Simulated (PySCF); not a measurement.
## EPR calculation, with input and output: B2Si2NH8O3

System: B2Si2NH8O3, multiplicity 2.
Method: UKS BHandHLYP, IGLO-III on B N O Si, pcH-1 on H, non-relativistic, mean-field spin-orbit, GIAO (PySCF 2.14.0).

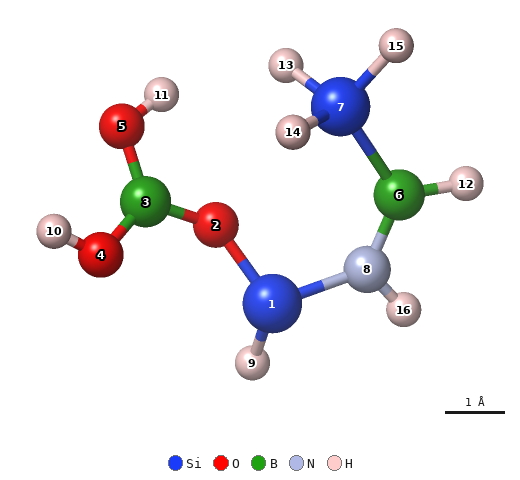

**Figure 1.** The input geometry (ball-and-stick view, seen at a tilt; atoms are numbered from 1 in the order of the input).

**The input**
```
{"job": {"kind": "epr", "xc": "BHandHLYP"}, "charge": 0, "multiplicity": 2}
Si     0.497193     1.821870     0.074579
O      0.869490     0.336021    -0.567428
B      1.956513    -0.503139    -0.537088
O      3.136869    -0.045499    -0.041789
O      1.841857    -1.778290    -0.991679
B     -2.125224     0.735610     0.421062
Si    -1.499485    -1.177160     0.702542
N     -1.256286     1.823928     0.206058
H      0.873348     2.934304    -0.862327
H      3.811317    -0.732192    -0.046226
H      0.932091    -1.985346    -1.233166
H     -3.316409     0.968359     0.438520
H     -1.155579    -1.848608    -0.598287
H     -0.300667    -1.301007     1.595981
H     -2.584809    -2.002811     1.324568
H     -1.691732     2.741560     0.135938
```

The first line tells a small driver script what to run in PySCF; the rest is the geometry in Å.

Hardware: 1 CPU thread, shared host.

Run as:
```bash
OMP_NUM_THREADS=1 python <driver script> task.json out
```

**Log**
```
UKS, coarse grid
  cycle   1  E = -913.93111556  |g| = 7.28e-01
  cycle   2  E = -913.91689245  |g| = 7.96e-01
  cycle   3  E = -914.12719065  |g| = 5.50e-02
  cycle   4  E = -914.12824389  |g| = 3.77e-02
  cycle   5  E = -914.12876394  |g| = 8.28e-03
  cycle   6  E = -914.12880306  |g| = 1.79e-03
  cycle   7  E = -914.12880750  |g| = 8.88e-04
UKS, final grid
  cycle   1  E = -914.12882451  |g| = 8.71e-04
  cycle   2  E = -914.12882454  |g| = 9.86e-04
  cycle   3  E = -914.12882496  |g| = 1.23e-04
  cycle   4  E = -914.12882498  |g| = 7.30e-05
  cycle   5  E = -914.12882499  |g| = 2.07e-05
  cycle   6  E = -914.12882499  |g| = 1.37e-05
E = -914.12882499 Eh   <S^2> = 0.7525 (exact 0.7500)
g shifts (ppm)      1          2          3
  rmc          -162       -162       -162
  gc             75         65         17
  oz_so       -1461       -242         90
  total       -1548       -338        -54
hyperfine (MHz)  atom isotope    a_iso     a_fc   dipolar eigenvalues
    0  29Si    -792.63    -793.81   -142.93     69.31     73.62
    1   17O     -23.86     -23.84    -23.73     11.53     12.20
    2   11B      -2.38      -2.38     -1.16     -0.64      1.80
    3   17O      -1.31      -1.31     -0.63      0.02      0.61
    4   17O      -0.93      -0.94     -0.96      0.39      0.58
    5   11B      -0.40      -0.39     -2.28     -0.47      2.75
    6  29Si       2.08       2.08     -0.41      0.01      0.39
    7   14N      18.19      18.18     -3.41     -3.22      6.63
    8    1H     190.18     190.18     -6.08     -0.67      6.75
    9    1H      -0.15      -0.15     -1.21     -1.00      2.20
   10    1H      -0.27      -0.27     -1.19     -0.84      2.03
   11    1H       0.88       0.88     -1.92     -0.95      2.87
   12    1H       2.57       2.57     -0.83     -0.82      1.66
   13    1H      -0.38      -0.38     -1.56     -1.45      3.01
   14    1H       1.10       1.10     -0.56     -0.53      1.08
   15    1H       0.07       0.05     -5.55     -0.94      6.49
```

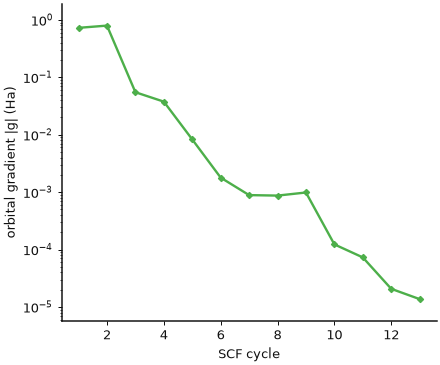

**Figure 2.** Convergence of the self-consistent field: orbital gradient |g| against the SCF cycle. All cycles printed in the log are drawn one after another.

**Results in brief**

- outcome: converged
- total energy: −914.128825 hartree
- ⟨S²⟩: 0.752
- isotropic g: 2.0017
- wall time: 3.3 min
- peak memory: 1.5 GiB

Hardware used: one thread of Intel Xeon Platinum 8259CL. The machine was shared with other jobs.
